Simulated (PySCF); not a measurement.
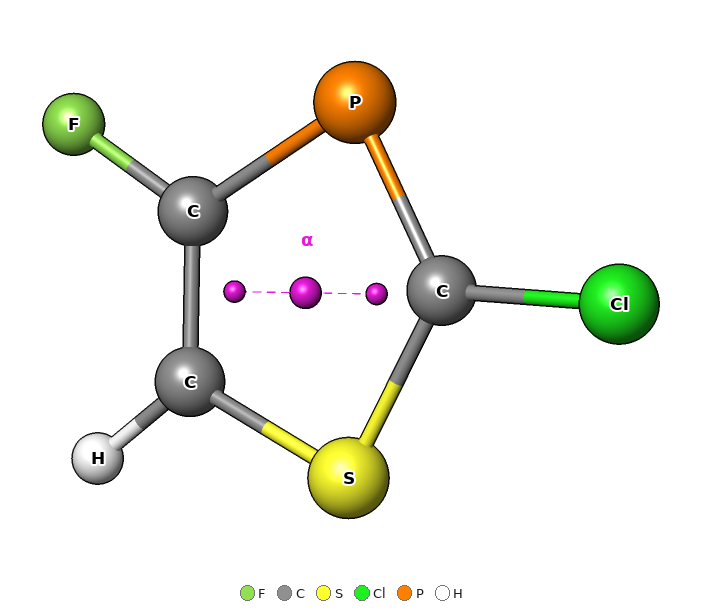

The small points mark where nucleus-independent chemical shifts (NICS) were computed: at the centre of each lettered ring and 1 Å above and below it. The computed structure is the end point of a GFN2-xTB optimisation. No frequency run is at hand to confirm it as a minimum. Level of theory: GIAO PBE0/pcSseg-1 NMR shielding, non-relativistic, gas phase (PySCF 2.14.0).

Give NICS(0), NICS(1) and the out-of-plane component NICS(1)zz for each ring (means of the two sides).

| ring | members | NICS(0) | NICS(1) | NICS(1)zz |
| --- | --- | --- | --- | --- |
| α | C3PS | −12.6 | −10.1 | −20.8 |

Values in ppm.

### What do the values say about the ring currents?

Ring α: diatropic, as in an aromatic ring. NICS is one index among several.

The geometry is semi-empirical. Around P such bond lengths and angles can be off by a tenth of an ångström or more and by several degrees, and values that hang on the shape move with them.

The PBE0/pcSseg-1 NMR shielding run behind this (8 atoms in its input) took 42 s on one thread (processor not recorded).
